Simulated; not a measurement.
# A look at 63SiO₂–37Rb₂O (mol %) glass

A 63SiO₂–37Rb₂O (mol %) glass at 3.48 g/cm³. 105 atoms were melted at 5000 K with the pair potential of Pedone and co-workers (2006) and cooled to 300 K at 30 K/ps; then Rb took the place of K. After that the atoms were relaxed with PBE in the fixed cell. At this density PBE finds a pressure of 3.1 GPa: the cell would rather grow. The frame is the periodic cell; solids at its faces reach over the edge.

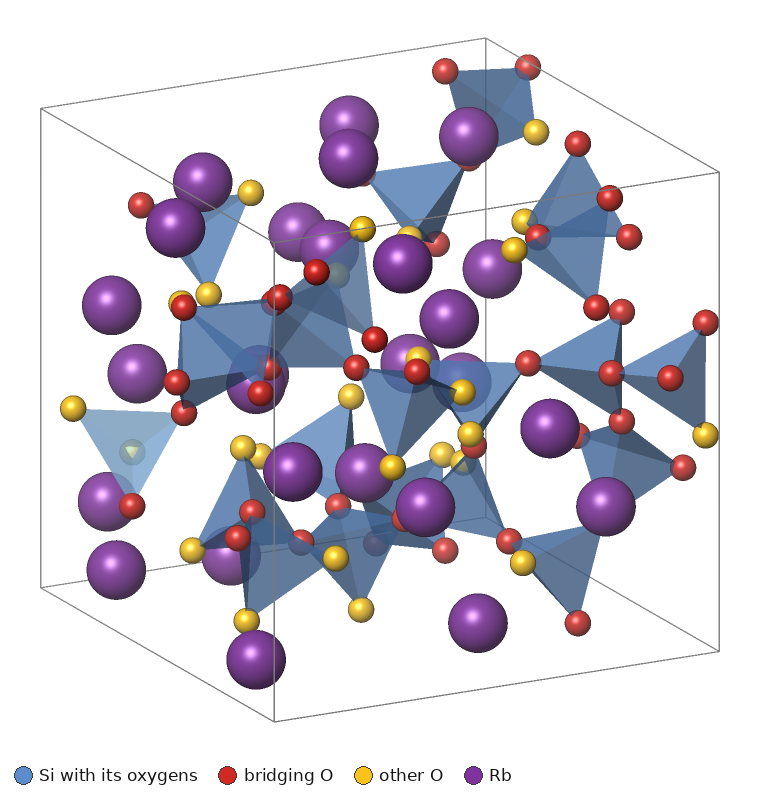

Each solid has a Si atom inside and that atom's oxygens at its corners. 31 of the 57 oxygens (red) bridge: they belong to two or more such atoms. The other 26 (yellow) don't. Neighbouring polyhedra share one corner each, never an edge.

Unless a measurement is named, the values are calculated.

The run (relaxation of atoms, PBE, Rb26Si22O57, 105 atoms, k-mesh 1×1×1, cutoff 420 eV) took 6.7 min on 8 threads of Arm Neoverse V1, shared host.
